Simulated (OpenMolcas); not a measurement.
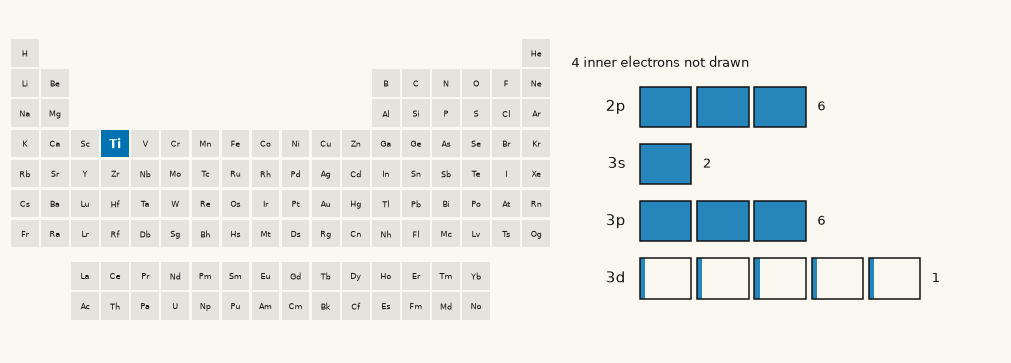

*Left, the place of titanium in the periodic table; right, the outer shells of the leading configuration of the lowest level: a box for each of the 2l + 1 orbitals, shaded by the share of the shell that is filled, with the electron count at the right.*

# Ti³⁺ complex: multiconfigurational calculation

- system: Ti³⁺ with 6 ligands (F; octahedron, 1.98 Å), embedded in K2NaGaF6 by model potentials and point charges, whose field is part of the energies.
- method: state-averaged SS-CASPT2, IPEA shift 0.25, imaginary shift 0.1 hartree, closed shells 3s 3p of the metal and the valence shells of the ligands correlated, active space 1 electron in the shell 3d, basis ANO-RCC-VTZP on the metal and ANO-RCC-VDZP on the ligands, DKH2 scalar Hamiltonian, spin-orbit coupling by RASSI with atomic mean-field integrals (OpenMolcas)

### Input file
```
&GATEWAY
Basis set
Ti.ANO-RCC-VTZP.
Ti1 0.0 0.0 0.0 Angstrom
End of basis
Basis set
F.ANO-RCC-VDZP.
L1 1.980000 0.000000 0.000000 Angstrom
L2 0.000000 1.980000 0.000000 Angstrom
L3 0.000000 0.000000 1.980000 Angstrom
End of basis
Basis set
Na.EMB-AIMP.Barandiaran.6s3p.1s1p.ECP.K2NaGaF6.
PseudoCharge
* 3 symmetry-unique lattice sites within 7.6 angstrom
End of basis
Basis set
K.EMB-AIMP.Barandiaran.0s.0s.ECP.K2NaGaF6.
PseudoCharge
* 16 symmetry-unique lattice sites within 7.6 angstrom
End of basis
Basis set
Na.EMB-AIMP.Barandiaran.0s.0s.ECP.K2NaGaF6.
PseudoCharge
* 4 symmetry-unique lattice sites within 7.6 angstrom
End of basis
Basis set
F.EMB-AIMP.Barandiaran.0s.0s.ECP.K2NaGaF6.
PseudoCharge
* 39 symmetry-unique lattice sites within 7.6 angstrom
End of basis
Basis set
Ga.EMB-AIMP.Barandiaran.0s.0s.ECP.K2NaGaF6.
PseudoCharge
* 6 symmetry-unique lattice sites within 7.6 angstrom
End of basis
Symmetry
XYZ
AngMom=0.0 0.0 0.0
AMFI
RICD
XField
1521 Angstrom 0
* Evjen-weighted lattice charges
&SEWARD
&RASSCF
FileOrb=start.orb
Symmetry=1
Spin=2
nActEl=1 0 0
Inactive=18 21
Ras2=5 0
CIRoot=5 5 1
SDav=5
CIMx=300
Iter=150 100
PrWF=0.3
OrbListing=Nothing
MaxOrb=0
LevShft=1.0
>>> COPY $Project.JobIph JOB001
&RASSI
NrOfJobIphs=1 5
1 2 3 4 5
IphNames
JOB001
EJob
SpinOrbit
DIPRint=1.0
SOCoupling=1000.0
Subsets=2
Property=9
'ANGMOM' 1 'ANGMOM' 2 'ANGMOM' 3 'MLTPL  1' 1 'MLTPL  1' 2 'MLTPL  1' 3
'AMFI' 1 'AMFI' 2 'AMFI' 3
SOProperty=3
'ANGMOM' 1 'ANGMOM' 2 'ANGMOM' 3
>>> COPY JOB001 $Project.JobIph
&CASPT2
Multistate=5 1 2 3 4 5
NoMult
Frozen=5 6
IPEA=0.25
Imaginary=0.1
MaxIter=60
WThr=0.0 0.3 0.05
PrWF=0.5
NoMix
```

The file start.orb holds starting orbitals from an earlier step. A driver script formed the levels outside the program, from RASSI's spin-orbit matrix and the CASPT2 energies (for multi-state variants, the effective Hamiltonian), averaged over the components of each term or state. The log and the time are those of the CASPT2 step.

Run as:
```bash
OMP_NUM_THREADS=1 MOLCAS_MEM=2457 MOLCAS_PROJECT=a pymolcas a.inp > a.log  # once for each step of the input, in one work folder
```

### Log (extracts)
```
--- CASPT2 ---
Orbital specifications:
      -----------------------

      Symmetry species                           1   2
                                                ag  au
      Frozen orbitals                            5   6
      Inactive orbitals                         13  15
      Active orbitals                            5   0
      Secondary orbitals                        61  62
      Deleted orbitals                           0   0
      Number of basis functions                 84  83
Type of calculation                        SS-CASPT2
      Fock operator                              state-specific
      IPEA shift                                 0.25
      Real shift                                 0.00
      Imaginary shift                            0.10
      The input orbitals will be transformed to quasi-canonical
Reference energy:       -1451.4606153516
      E2 (Non-variational):      -1.5830081999
      Shift correction:          -0.0009389960
      E2 (Variational):          -1.5839471958
      Total energy:           -1453.0445625474
      Residual norm:              0.0000001089
      Reference weight:           0.73944
      Contributions to the CASPT2 correlation energy
      Active & Virtual Only:         -0.0000000002
      One Inactive Excited:          -0.0678464181
      Two Inactive Excited:          -1.5151617816
Reference energy:       -1451.4606153515
      E2 (Non-variational):      -1.5834930127
      Shift correction:          -0.0009407805
      E2 (Variational):          -1.5844337932
      Total energy:           -1453.0450491447
      Residual norm:              0.0000001241
      Reference weight:           0.73929
      Contributions to the CASPT2 correlation energy
      Active & Virtual Only:         -0.0000000002
      One Inactive Excited:          -0.0683335931
      Two Inactive Excited:          -1.5151594194
::    CASPT2 Root  1     Total energy:  -1453.04456255
::    CASPT2 Root  2     Total energy:  -1453.04504914
::    CASPT2 Root  3     Total energy:  -1453.04504711
::    CASPT2 Root  4     Total energy:  -1452.96242526
::    CASPT2 Root  5     Total energy:  -1452.96236517
```

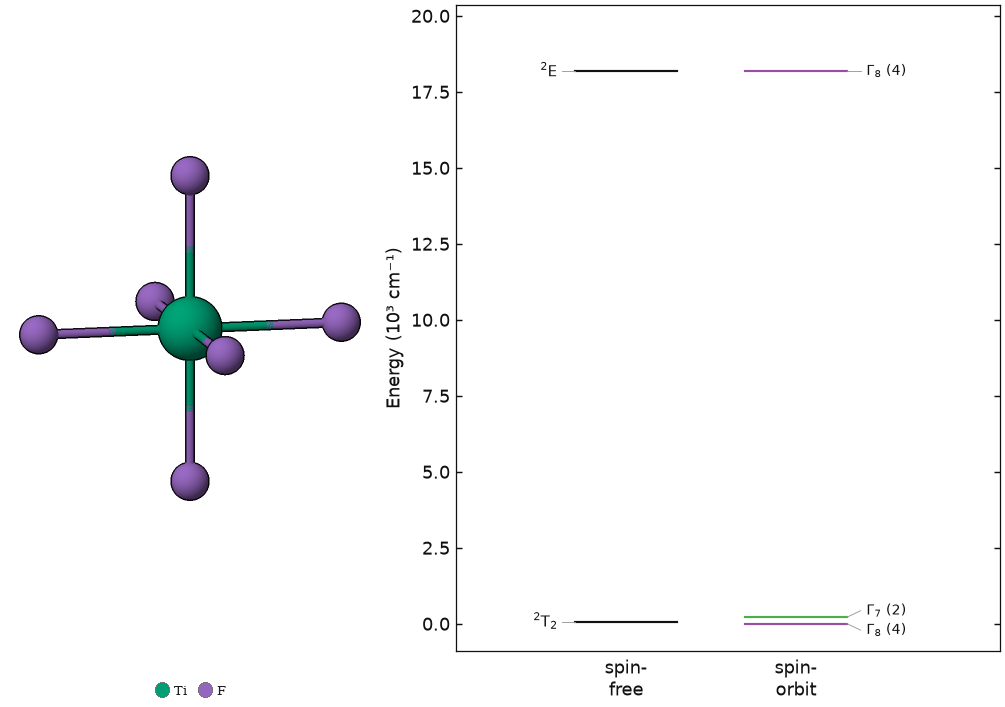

*Ti³⁺ (3d) as a dopant in K₂NaGaF₆, a cluster with its 6 nearest F⁻ at 1.980 Å (octahedron) embedded in model potentials and point charges; the geometry was set, not optimised, and its levels. Labels give the representation in O, Td, D4 or D3 as the site allows (double group for half-integer spin) where it could be assigned and, in brackets, the degeneracy; spin-free states, where drawn, share the zero of the spin-orbit levels.*

The ground level is Γ₈, 4-fold degenerate, 100 % from states of spin multiplicity 2. The next level lies at 216 cm⁻¹ (Γ₇). The lowest spin-free state is ²T₂; of the same spin there follows at 18,100 cm⁻¹ (²E) above it. A ligand-field fit to the spin-free states gives |10Dq| = 18,100 cm⁻¹.

### Results in brief

| quantity | value |
| --- | --- |
| outcome | converged |
| energy of the lowest spin-free term | −1453.04489 hartree |
| energy of the lowest spin-orbit level | −1453.04522 hartree |
| CASPT2 correlation energy | −1.5843 hartree |
| largest spread among components of a term | 106.8 cm⁻¹ |
| lowest reference weight | 0.739 |
| hardware | 1 thread of Arm Neoverse V2, 24 GiB of memory available, shared host |
| wall time | 20 s |
| peak memory | 0.2 GiB |

### Notes

The components of ²T2, which symmetry makes degenerate, are split by 107 cm⁻¹ in CASPT2. This is an artefact; the levels of such states rest on averages and are uncertain by about as much. To bear in mind: the geometry is set by hand, with no relaxation.
